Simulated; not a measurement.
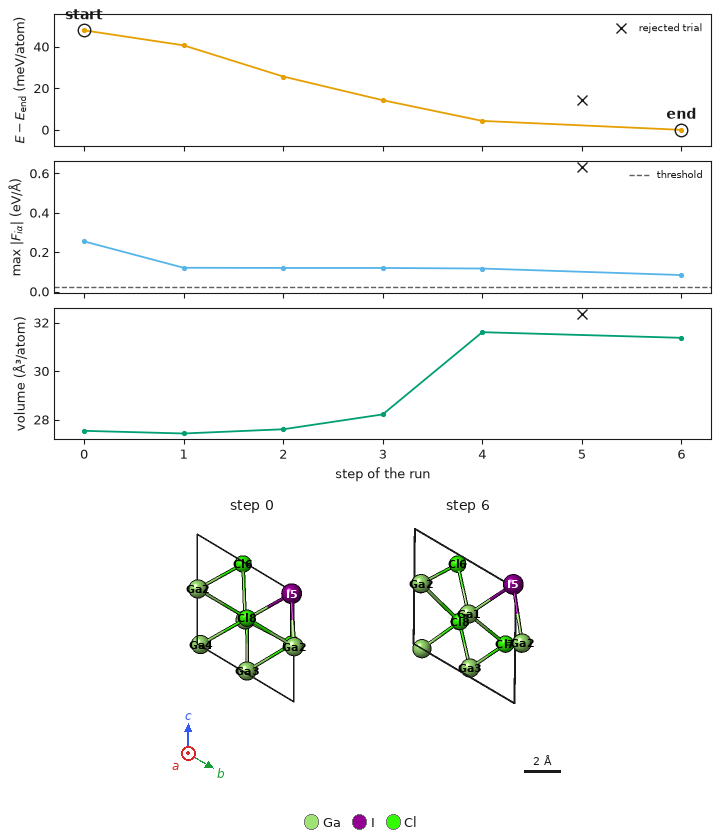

First and last geometry of a relaxation of solid Ga₄ICl₃ (a generated structure, set up in P1) (coarse preliminary run), with the history of the run. The picture is a ball-and-stick view of the cell of the calculation, seen along the a axis.

Computed with DFT PBE, scalar-relativistic, plane waves, PAW. Set-up: plane-wave cutoff 420 eV; k-point mesh 4 × 4 × 4; occupations gaussian; smearing width 0.1 eV; no spin polarisation; cell and atoms relaxed; force threshold 0.025 eV/Å; at most 60 steps.

Question: Read the history and describe the run.

Answer: The run was cut off at its time limit before the relaxation converged, so the last structure is only a point on the way. Cl8 moves most relative to the cell: 0.59 Å roughly along [−3 −2 −2]. Largest moves by element: Cl 0.59 Å, Ga 0.42 Å, I 0.33 Å. The drawn cell changes as follows: a 6.680 → 6.857 Å (+2.6 %), b 6.640 → 6.908 Å (+4.0 %), c 6.515 → 6.823 Å (+4.7 %), α 110.3° → 109.9°, β 109.9° → 109.4°, γ 109.0° → 108.4°; the volume changes by +13.9 %. Near-neighbour distances that change, for instance: Ga3–Cl7 3.412 → 4.409 Å, Ga2–Cl6 3.424 → 4.359 Å, Ga4–Cl8 3.384 → 4.308 Å, Ga1–Cl8 3.479 → 4.232 Å. The space group stays P1 (No. 1). Over 5 accepted moves (6 points after the start) the energy falls by 47.9 meV per atom. The largest force component goes from 0.26 to 0.084 eV/Å. Pressure: −0.10 GPa at the start and −0.26 GPa at the end. The line search rejected the trial step at point 5 of the run.

Cost: the PBE cell relaxation behind this (8 atoms in its input) was stopped at its time limit after 5.3 min of wall time on one thread of Intel Xeon Platinum 8259CL (Skylake/Cascade Lake), with a peak memory of 0.7 GiB. The command was `dft run input.yaml --threads 1 --pin off --max-ram 2048MiB --backend cpu --events-out ev --progress --plain --runs-dir out`. The host was shared, so the time is rough. The program was a development build.
